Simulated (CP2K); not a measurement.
# MNDO run of CH5FN2Si (SMILES C=NN[SiH2]F)

Aim: the vertical electron affinity of CH5FN2Si at MNDO, from 2 runs. 

The calculation is run with CP2K 2026.2.

2 further runs of the same task are left out: 1 that didn't finish, 1 set aside as unsound or not needed.

## (1) The system as given

The species is CH5FN2Si (10 atoms), meant as a singlet with charge 0. As SMILES, `C=NN[SiH2]F`. The coordinates come from a GFN2-xTB relaxation. This is one conformer, not always the lowest.

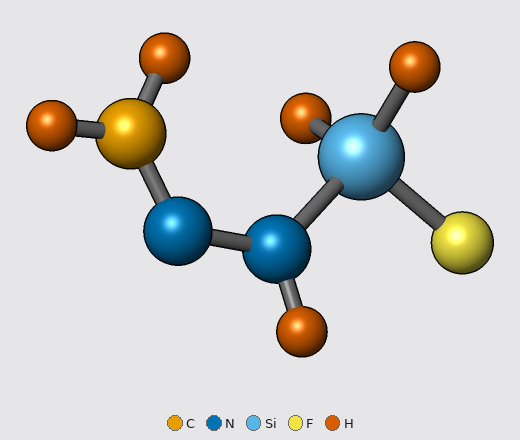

The structure, seen from a chosen angle (carbon amber, nitrogen blue, silicon blue, fluorine yellow, hydrogen orange).

## (2) Energy and forces at MNDO

The input, molecule.xyz:

```xyz
10

C      0.139300    -1.614700     0.852670
N     -0.365430    -1.413250    -0.284760
N     -0.414740    -0.180540    -0.813430
Si     0.125900     1.345430    -0.198150
F     -0.290290     2.309070    -1.413550
H      0.146700    -2.627770     1.213110
H      0.563830    -0.833760     1.483520
H     -0.850440    -0.207650    -1.726640
H      1.573040     1.431080    -0.075920
H     -0.627870     1.792080     0.963130
```

The input, qs.inp:

```
&GLOBAL
    PROJECT qs
    RUN_TYPE ENERGY_FORCE
    PRINT_LEVEL MEDIUM
&END GLOBAL

&FORCE_EVAL
    METHOD QUICKSTEP
    &DFT
        &QS
            METHOD MNDO
            EPS_DEFAULT 1.0E-10
            &SE
                &COULOMB
                    CUTOFF [angstrom] 50
                    RC_RANGE [angstrom] 0
                &END COULOMB
                &EXCHANGE
                    CUTOFF [angstrom] 50
                    RC_RANGE [angstrom] 0
                &END EXCHANGE
            &END SE
        &END QS
        # isolated system
        &POISSON
            PERIODIC NONE
            POISSON_SOLVER ANALYTIC
        &END POISSON
        &SCF
            SCF_GUESS ATOMIC
            EPS_SCF 1.0E-06
            MAX_SCF 80
            ADDED_MOS 4
            &DIAGONALIZATION
                ALGORITHM STANDARD
            &END DIAGONALIZATION
            &MIXING
                METHOD DIRECT_P_MIXING
                ALPHA 0.4
            &END MIXING
        &END SCF
        &PRINT
            &MOMENTS
                PERIODIC F
                REFERENCE COM
                MAX_MOMENT 1
            &END MOMENTS
            &MO ON
                ENERGIES T
                OCCUPATION_NUMBERS T
                NDIGITS 6
                &EACH
                    QS_SCF 0
                &END EACH
                ADD_LAST NUMERIC
            &END MO
            &HIRSHFELD OFF
            &END HIRSHFELD
        &END PRINT
    &END DFT
    &SUBSYS
        &CELL
            ABC 18.4 20.9 19.2
            PERIODIC NONE
        &END CELL
        &TOPOLOGY
            COORD_FILE_NAME molecule.xyz
            COORD_FILE_FORMAT XYZ
            &CENTER_COORDINATES
            &END CENTER_COORDINATES
        &END TOPOLOGY
    &END SUBSYS
    # extra output
    &PRINT
        &FORCES ON
        &END FORCES
    &END PRINT
&END FORCE_EVAL
```

Launch:

```sh
$ OMP_NUM_THREADS=1 cp2k.psmp -i qs.inp > qs.out 2>&1
```

Log:

```text
CP2K| version string:                                       CP2K version 2026.2
[...]
 GLOBAL| Method name                                                        CP2K
[...]
 GLOBAL| Run type                                                   ENERGY_FORCE
[...]
                             - Atoms:                                         10
[...]
                             - Spherical basis functions:                     25
[...]
 Number of electrons:                                                         30
[...]
     1 P_Mix/Diag. 0.40E+00    0.0     0.75344294       -36.1500732303 -3.62E+01
[...]
    16 DIIS/Diag.  0.13E-06    0.0     0.00000012       -43.4374674984 -2.45E-12
  *** SCF run converged in    16 steps ***
  Core-core repulsion energy [eV]:                           2154.01657590898822
  Core Hamiltonian energy [eV]:                             -1936.17794483312900
  Two-electron integral energy [eV]:                        -2799.66446586158463
  Electronic energy [eV]:                                   -3336.01017776392109
  Total energy [eV]:                                        -1181.99360185493288
  Atomic reference energy [eV]:                              1178.71453361861927
  Heat of formation [kcal/mol]:                               -75.61711589870443
[...]
 SE_DIPOLE| Moment [Debye]         -0.94960762      -0.37428521      -1.87805659
 SE_DIPOLE| Derivative [a.u.]       0.00000000       0.00000000       0.00000000
 ENERGY| Total FORCE_EVAL ( QS ) energy [hartree]            -43.437467498373792
 FORCES| Atomic forces [hartree/bohr]
 FORCES|   Atom     x               y               z               |f|
 FORCES|      1  2.37061097E-02  4.10037825E-03  4.86193783E-02   5.42460753E-02
 FORCES|      2 -3.36442948E-02  2.48665678E-02 -7.98650463E-02   9.01593610E-02
 FORCES|      3 -1.01657218E-03 -2.22141293E-02  5.58242169E-03   2.29273721E-02
 FORCES|      4  6.76118016E-03  2.83744130E-02  4.47804493E-03   2.95105702E-02
 FORCES|      5  3.60517585E-03 -2.27214705E-03  8.38046293E-03   9.40170750E-03
 FORCES|      6  2.62035458E-03 -1.27865612E-02  1.00671168E-02   1.64836053E-02
 FORCES|      7  5.81768715E-03 -1.44035716E-03  1.28244216E-02   1.41557727E-02
 FORCES|      8  1.99487790E-03 -4.08854798E-03  5.66464072E-03   7.26525408E-03
 FORCES|      9 -2.59536828E-02 -3.81494471E-03  2.03650094E-03   2.63114954E-02
 FORCES|     10  1.61091645E-02 -1.07246717E-02 -1.77879416E-02   2.62856355E-02
 FORCES| Sum    -5.13478149E-16 -1.24900090E-15  5.82867088E-16
 FORCES| Total atomic force                                       1.47084911E-15
[...]
```

Wall time 1.2 s (1 thread of AMD EPYC 7R43 (Zen 3), shared host); peak memory 0.18 GiB.

## (3) The doublet anion, same level

molecule.xyz is that of step 2.

The input, run.inp:

```
&GLOBAL
    PROJECT run
    RUN_TYPE ENERGY_FORCE
    PRINT_LEVEL MEDIUM
&END
&FORCE_EVAL
    METHOD Quickstep
    &DFT
        CHARGE -1
        MULTIPLICITY 2
        UKS T
        &QS
            METHOD MNDO
            EPS_DEFAULT 1.0E-10
            &SE
                &COULOMB
                    CUTOFF [angstrom] 50
                    RC_RANGE [angstrom] 0
                &END
                &EXCHANGE
                    CUTOFF [angstrom] 50
                    RC_RANGE [angstrom] 0
                &END
            &END
        &END
        &POISSON
            PERIODIC NONE
            POISSON_SOLVER ANALYTIC
        &END
        &SCF
            SCF_GUESS ATOMIC
            EPS_SCF 1.0E-06
            MAX_SCF 150
            ADDED_MOS 4
            &DIAGONALIZATION
                ALGORITHM STANDARD
            &END
            &MIXING
                METHOD DIRECT_P_MIXING
                ALPHA 0.4
            &END
        &END
        &PRINT
            &MOMENTS
                PERIODIC F
                REFERENCE COM
                MAX_MOMENT 1
            &END
            &MO ON
                ENERGIES T
                OCCUPATION_NUMBERS T
                NDIGITS 6
                &EACH
                    QS_SCF 0
                &END
                ADD_LAST NUMERIC
            &END
            &HIRSHFELD OFF
            &END
        &END
    &END
    &SUBSYS
        &CELL
            ABC 18.4 20.9 19.2
            PERIODIC NONE
        &END
        &TOPOLOGY
            COORD_FILE_NAME molecule.xyz
            COORD_FILE_FORMAT XYZ
            &CENTER_COORDINATES
            &END
        &END
    &END
    &PRINT
        &FORCES ON
        &END
    &END
&END
```

Launch:

```sh
$ OMP_NUM_THREADS=1 cp2k.psmp -i run.inp > run.out 2>&1
```

Log:

```text
CP2K| version string:                                       CP2K version 2026.2
[...]
 GLOBAL| Method name                                                        CP2K
[...]
 GLOBAL| Run type                                                   ENERGY_FORCE
[...]
                             - Atoms:                                         10
[...]
                             - Spherical basis functions:                     25
[...]
 Number of electrons:                                                         16
[...]
     1 P_Mix/Diag. 0.40E+00    0.0     0.39530369       -36.4229621154 -3.64E+01
[...]
    35 DIIS/Diag.  0.26E-06    0.0     0.00000047       -43.4003379603 -4.50E-12
  *** SCF run converged in    35 steps ***
  Core-core repulsion energy [eV]:                           2154.01657590898822
  Core Hamiltonian energy [eV]:                             -1955.69578936599964
  Two-electron integral energy [eV]:                        -2758.60808456827272
  Electronic energy [eV]:                                   -3334.99983165013600
  Total energy [eV]:                                        -1180.98325574114779
  Atomic reference energy [eV]:                              1178.71453361861927
  Heat of formation [kcal/mol]:                               -52.31797916900159
[...]
 SE_DIPOLE| Moment [Debye]          0.16277292      -0.33457152       0.46094400
 SE_DIPOLE| Derivative [a.u.]       0.00000000       0.00000000       0.00000000
 ENERGY| Total FORCE_EVAL ( QS ) energy [hartree]            -43.400337960271024
 FORCES| Atomic forces [hartree/bohr]
 FORCES|   Atom     x               y               z               |f|
 FORCES|      1  2.73700503E-02  5.01632379E-03  5.60770485E-02   6.26012662E-02
 FORCES|      2 -3.68975935E-02  4.10779666E-02 -9.22658517E-02   1.07525900E-01
 FORCES|      3 -1.19477673E-02 -6.84515777E-02 -1.51990936E-03   6.95030773E-02
 FORCES|      4  1.49872584E-02  9.20721875E-03  2.85125881E-02   3.35016189E-02
 FORCES|      5  5.83860432E-04  1.43095923E-02 -3.74963671E-03   1.48042258E-02
 FORCES|      6  3.23885284E-03 -1.47034590E-02  1.19773444E-02   1.92389878E-02
 FORCES|      7  5.37342449E-03 -5.30975366E-03  1.32355845E-02   1.52396808E-02
 FORCES|      8 -4.44920270E-03 -5.65778382E-03 -7.46142914E-03   1.03672006E-02
 FORCES|      9 -3.34924220E-03  1.29624276E-02 -4.14093007E-04   1.33945297E-02
 FORCES|     10  5.09035919E-03  1.15490451E-02 -4.39164548E-03   1.33633360E-02
 FORCES| Sum     1.52655666E-16 -2.63677968E-16 -1.55431223E-15
 FORCES| Total atomic force                                       1.58389278E-15
[...]
```

Run time: 1.2 s. Hardware: 1 thread of AMD EPYC 7R43 (Zen 3), shared host; peak memory 0.18 GiB.

## (4) Results

Level: MNDO.

| quantity | value |
| --- | --- |
| singlet CH5FN2Si: total energy | -43.43747 Eh |
| singlet CH5FN2Si: dipole moment | 2.14 D |
| singlet CH5FN2Si: HOMO energy | -9.63 eV |
| singlet CH5FN2Si: LUMO energy | 1.36 eV |
| singlet CH5FN2Si: HOMO–LUMO gap | 10.99 eV |
| singlet CH5FN2Si: heat of formation at this unrelaxed shape | -75.6 kcal/mol |
| singlet CH5FN2Si: largest force on an atom | 4.636 eV/Å |
| doublet anion: total energy | -43.40034 Eh |
| doublet anion: HOMO energy (highest over α and β) | 0.58 eV |
| doublet anion: LUMO energy (lowest over α and β) | 6.87 eV |
| doublet anion: heat of formation at this unrelaxed shape | -52.3 kcal/mol |
| doublet anion: largest force on an atom | 5.529 eV/Å |
| vertical electron affinity (to the doublet anion) | -1.010 eV |

In words: The anion lies 1.01 eV (23 kcal/mol) above the neutral: the electron isn't bound at this level. The largest force (singlet CH5FN2Si) is 4.64 eV/Å: the shape isn't a stationary point for this species at this level. The HOMO (doublet anion) lies at positive energy, 0.58 eV: the electron is unbound at this level or held by a compact basis; values depend on the basis.
